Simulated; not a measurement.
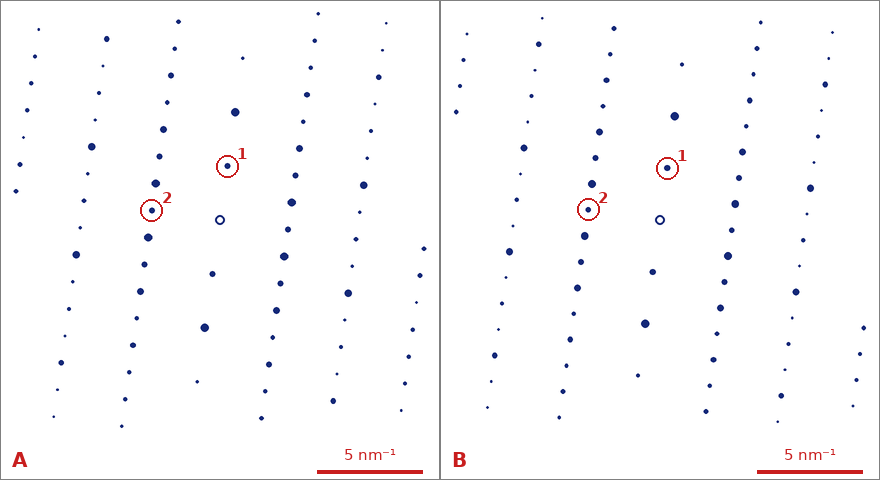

Kinematic electron diffraction patterns (200 kV, B = 0.5 Å², same scale) along [011] of the run's own cell, for the start and the end of one relaxation of Cd2In with the program, DFT PBE, scalar-relativistic, plane waves, PAW. k mesh 6×6×12. The start is a generated model structure, and the relaxation ends in the nearest stationary point of its symmetry, not necessarily the ground state. Spot 1 is -2 0 0 and spot 2 is 0 -1 1 in both.

Start structure:

```
CELL_PARAMETERS angstrom
7.64877 0.00000 0.00000
0.00000 7.64877 0.00000
0.00000 0.00000 3.30562
ATOMIC_POSITIONS crystal
Cd 0.26683 0.26683 0.00000
Cd 0.23317 0.76683 0.50000
Cd 0.73317 0.73317 0.00000
Cd 0.76683 0.23317 0.50000
In 0.00000 0.00000 0.00000
In 0.50000 0.50000 0.50000
```

Question: Which pattern belongs to the start structure, and which to the relaxed one?

Answer: A is the start: its cell gives d(1) = 3.824 Å, d(2) = 3.034 Å and an angle of 90.0°. B is the relaxed structure, with d(1) = 3.977 Å (+4.0 %), d(2) = 2.882 Å (-5.0 %) and 90.0°.

Question: Summarise the relaxation behind the change.

Answer: The volume changed by +1.2 % to 32.61 Å³ an atom; with the mean shift removed, the atoms moved by up to 0.06 Å relative to the cell (Cd most); the space group stayed P4_2/mnm (No. 136); the free energy fell by 7.2 meV an atom. Relaxed cell: a = 7.954 Å, b = 7.954 Å, c = 3.092 Å, α = 90.00°, β = 90.00°, γ = 90.00°.

Time and hardware: the PBE cell relaxation behind this (6 atoms in its input) took 7.9 min of wall time on one thread of Arm Neoverse V1, with a peak memory of 0.83 GiB. The command was `dft run input.yaml --threads 1 --pin off --max-ram 2560MiB --backend cpu --events-out ev --progress --plain --runs-dir out`. The host was shared with other jobs. The program was a development build.
